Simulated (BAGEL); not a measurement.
# CH4FGaO (SMILES C[O][GaH][F]) at HF/6-31G(d) (density fitting with qzvpp-jkfit, spherical functions)

Aim: the energy change on altering one bond length of CH4FGaO at HF/6-31G* (density fitting with qzvpp-jkfit, spherical functions), from 2 runs. 

The results are computed with BAGEL 1.2.2.

2 further runs of the same task are left out: 1 that didn't finish, 1 set aside as unsound or not needed.

### 1 The structure to begin with

The species is CH4FGaO (8 atoms), meant as a singlet with charge 0. SMILES: `C[O][GaH][F]`. Geometry: a GFN2-xTB relaxation, a rough one for these elements and not checked as a minimum. This is one conformer, not always the lowest.

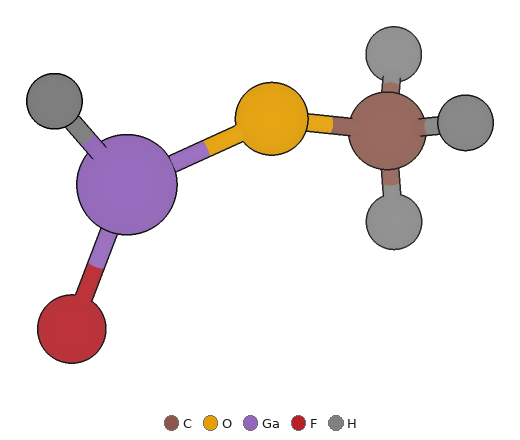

Viewed from a chosen angle; carbon brown, oxygen amber, gallium purple, fluorine red, hydrogen grey.

### 2 The energy at HF/6-31G(d) (density fitting with qzvpp-jkfit, spherical functions)

File input.json:

```json
{ "bagel": [

{
  "title": "molecule",
  "basis": "6-31gs.json",
  "df_basis": "qzvpp-jkfit",
  "angstrom": "true",
  "geometry": [
    { "atom": "C", "xyz": [    0.436300,    1.274010,    0.043120 ] },
    { "atom": "O", "xyz": [    0.179900,   -0.061870,    0.440100 ] },
    { "atom": "Ga", "xyz": [   -0.507920,   -1.583530,    0.023000 ] },
    { "atom": "F", "xyz": [   -1.318860,   -1.930610,   -1.485440 ] },
    { "atom": "H", "xyz": [    1.510130,    1.460760,    0.121260 ] },
    { "atom": "H", "xyz": [    0.116490,    1.461310,   -0.985240 ] },
    { "atom": "H", "xyz": [   -0.100060,    1.951840,    0.711520 ] },
    { "atom": "H", "xyz": [   -0.315970,   -2.571910,    1.131680 ] }
  ]
},
{ "title": "hf" },
{ "title": "print", "file": "orbitals.molden", "orbitals": "true" }

]}
```

The basis set 6-31G* is read from a file made from the Basis Set Exchange's data (not shown).

Run with:

```console
$ BAGEL_NUM_THREADS=1 BAGEL input.json > input.out
```

The log of the run:

```text
* using 1 threads per process

  ===============================================================
  ===============================================================

  *** Geometry ***

  { "atom" : "C", "xyz" : [      0.824488,      2.407530,      0.081485 ] },
  { "atom" : "O", "xyz" : [      0.339962,     -0.116917,      0.831668 ] },
  { "atom" : "Ga", "xyz" : [     -0.959830,     -2.992438,      0.043464 ] },
  { "atom" : "F", "xyz" : [     -2.492284,     -3.648324,     -2.807075 ] },
  { "atom" : "H", "xyz" : [      2.853732,      2.760436,      0.229148 ] },
  { "atom" : "H", "xyz" : [      0.220134,      2.761476,     -1.861834 ] },
  { "atom" : "H", "xyz" : [     -0.189086,      3.688443,      1.344578 ] },
  { "atom" : "H", "xyz" : [     -0.597097,     -4.860206,      2.138565 ] },

  Number of auxiliary basis functions:      567

  Since a DF basis is specified, we compute 2- and 3-index integrals:
    o Being stored without compression. Storage requirement is 0.031 GB

  Number of basis functions:       82
  Number of electrons      :       58

    * METHOD: MOLECULE                             0.36

  *** RHF ***

  === Nuclear Repulsion ===
   279.4440767663

      * DIIS with orbital gradients will be used.

  === RHF iteration (6-31gs.json) ===
      0      -2137.20774712          0.02360487           0.12
      1      -2137.36505931          0.01727235           0.12
      2      -2137.49650495          0.00139763           0.12
      3      -2137.49784726          0.00051991           0.12
      4      -2137.49797164          0.00010320           0.12
      5      -2137.49798017          0.00002550           0.12
      6      -2137.49798075          0.00001202           0.12
      7      -2137.49798089          0.00000317           0.12
      8      -2137.49798090          0.00000149           0.12
      9      -2137.49798090          0.00000046           0.12
     10      -2137.49798090          0.00000022           0.12
     11      -2137.49798090          0.00000008           0.12
     12      -2137.49798090          0.00000002           0.12
     13      -2137.49798090          0.00000001           0.12
     14      -2137.49798090          0.00000000           0.12
    * SCF iteration converged.

    * Permanent dipole moment:
           (   -0.260175,    -0.364441,    -0.298653) a.u.

    * METHOD: HF                                   2.04

    * METHOD: PRINT                                0.01

  ===============================================================
```

It took 2.6 s on 1 thread of Arm Neoverse V2, shared host; peak memory 0.14 GiB.

### 3 The distorted shape at the same level

File input.json:

```json
{ "bagel" : [

{
  "title" : "molecule",
  "basis" : "6-31gs.json",
  "df_basis" : "qzvpp-jkfit",
  "angstrom" : true,
  "geometry" : [
    { "atom" : "C", "xyz" : [       0.532231,       1.217827,       0.351591 ] },
    { "atom" : "O", "xyz" : [       0.275831,      -0.118053,       0.748571 ] },
    { "atom" : "Ga", "xyz" : [      -0.411989,      -1.639713,       0.331471 ] },
    { "atom" : "F", "xyz" : [      -1.222929,      -1.986793,      -1.176969 ] },
    { "atom" : "H", "xyz" : [       1.606061,       1.404577,       0.429731 ] },
    { "atom" : "H", "xyz" : [       0.116490,       1.461310,      -0.985240 ] },
    { "atom" : "H", "xyz" : [      -0.004129,       1.895657,       1.019991 ] },
    { "atom" : "H", "xyz" : [      -0.220039,      -2.628093,       1.440151 ] }
  ]
},

{
  "title" : "hf"
},

{
  "title" : "print",
  "file" : "orbitals.molden",
  "orbitals" : true
}

]}
```

The basis set 6-31G* is read from a file made from the Basis Set Exchange's data (not shown).

Run with:

```console
$ BAGEL_NUM_THREADS=1 BAGEL input.json > input.out
```

The log of the run:

```text
* using 1 threads per process

  ===============================================================
  ===============================================================

  *** Geometry ***

  { "atom" : "C", "xyz" : [      1.005771,      2.301359,      0.664411 ] },
  { "atom" : "O", "xyz" : [      0.521245,     -0.223088,      1.414594 ] },
  { "atom" : "Ga", "xyz" : [     -0.778546,     -3.098608,      0.626389 ] },
  { "atom" : "F", "xyz" : [     -2.311001,     -3.754495,     -2.224149 ] },
  { "atom" : "H", "xyz" : [      3.035015,      2.654266,      0.812074 ] },
  { "atom" : "H", "xyz" : [      0.220134,      2.761476,     -1.861834 ] },
  { "atom" : "H", "xyz" : [     -0.007803,      3.582273,      1.927504 ] },
  { "atom" : "H", "xyz" : [     -0.415813,     -4.966376,      2.721491 ] },

  Number of auxiliary basis functions:      567

  Since a DF basis is specified, we compute 2- and 3-index integrals:
    o Being stored without compression. Storage requirement is 0.031 GB

  Number of basis functions:       82
  Number of electrons      :       58

    * METHOD: MOLECULE                             0.35

  *** RHF ***

  === Nuclear Repulsion ===
   278.2564600907

      * DIIS with orbital gradients will be used.

  === RHF iteration (6-31gs.json) ===
      0      -2137.16502881          0.02362544           0.12
      1      -2137.31964159          0.01745746           0.11
      2      -2137.45460452          0.00141287           0.11
      3      -2137.45601949          0.00053664           0.11
      4      -2137.45615734          0.00010832           0.12
      5      -2137.45616704          0.00002388           0.12
      6      -2137.45616766          0.00001304           0.12
      7      -2137.45616779          0.00000340           0.12
      8      -2137.45616780          0.00000146           0.12
      9      -2137.45616781          0.00000048           0.12
     10      -2137.45616781          0.00000023           0.12
     11      -2137.45616781          0.00000008           0.12
     12      -2137.45616781          0.00000003           0.12
     13      -2137.45616781          0.00000001           0.12
     14      -2137.45616781          0.00000000           0.12
    * SCF iteration converged.

    * Permanent dipole moment:
           (   -0.296404,    -0.268017,    -0.480582) a.u.

    * METHOD: HF                                   2.03

    * METHOD: PRINT                                0.01

  ===============================================================
```

Run time: 2.6 s. Hardware: 1 thread of Arm Neoverse V2, shared host; peak memory 0.14 GiB.

### 4 Outcome

Level: HF/6-31G* (density fitting with qzvpp-jkfit, spherical functions).

| quantity | value |
| --- | --- |
| first shape: total energy | -2137.49798 Eh |
| first shape: dipole moment | 1.37 D |
| first shape: HOMO energy | -12.10 eV |
| first shape: LUMO energy | 1.92 eV |
| first shape: HOMO–LUMO gap | 14.02 eV |
| distorted shape: total energy | -2137.45617 Eh |
| distorted shape: dipole moment | 1.59 D |
| distorted shape: HOMO energy | -11.53 eV |
| distorted shape: LUMO energy | 1.87 eV |
| distorted shape: HOMO–LUMO gap | 13.40 eV |
| energy change with the C1–H6 bond stretched from 1.093 to 1.421 Å | 1.138 eV |

What this shows: With the C1–H6 bond stretched from 1.093 to 1.421 Å the energy rises by 1.14 eV (110 kJ/mol). The first shape isn't relaxed at this level, so the change isn't measured from a minimum.
